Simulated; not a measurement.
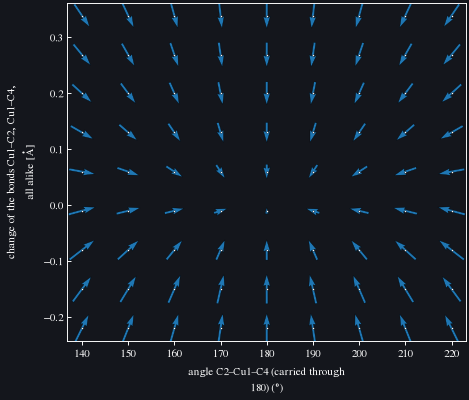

[Cu(CN)2]-, charge −1. Coordinates scanned: (1) angle C2–Cu1–C4 (carried through 180); (2) change of the bonds Cu1–C2, Cu1–C4, all alike. Nothing is relaxed (all other coordinates rigid). The grid has 9 × 9 points. Points are written as (first, second). Computed with an electronic-structure code, RHF/def2-SVPD.

In the figure: dots at the grid points, arrows along the force (downhill), their lengths compressed.

> The arrows alone are given. Where is the energy lowest?

The arrows converge at about (180°, 0.000 Å) (read from the interpolated surface).

The energy map of the same scan:

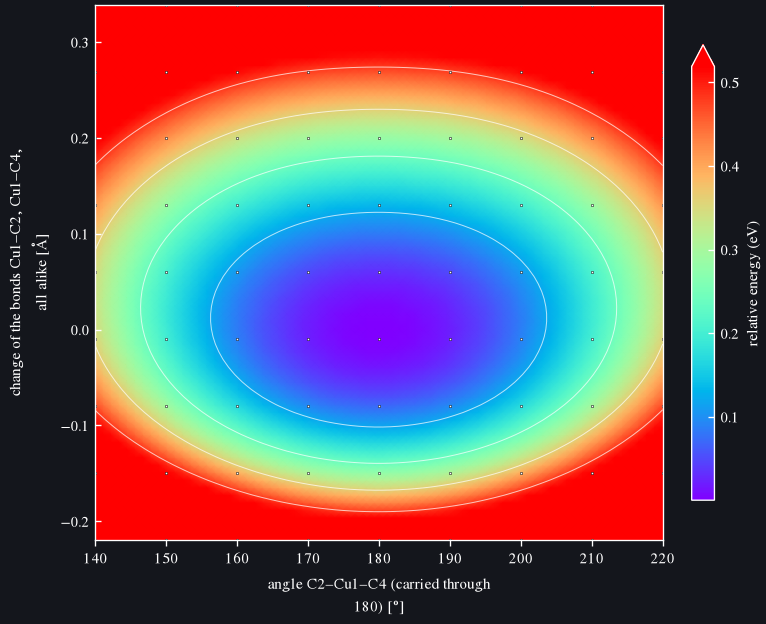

Energies are in eV, from the relaxed molecule at the same level; between grid points the surface is interpolated.

Time and hardware: the run behind this (5 atoms in its input) took 5.5 min on one thread of AMD EPYC 7R43 (Zen 3). The host was shared with other jobs. The program was a development build.
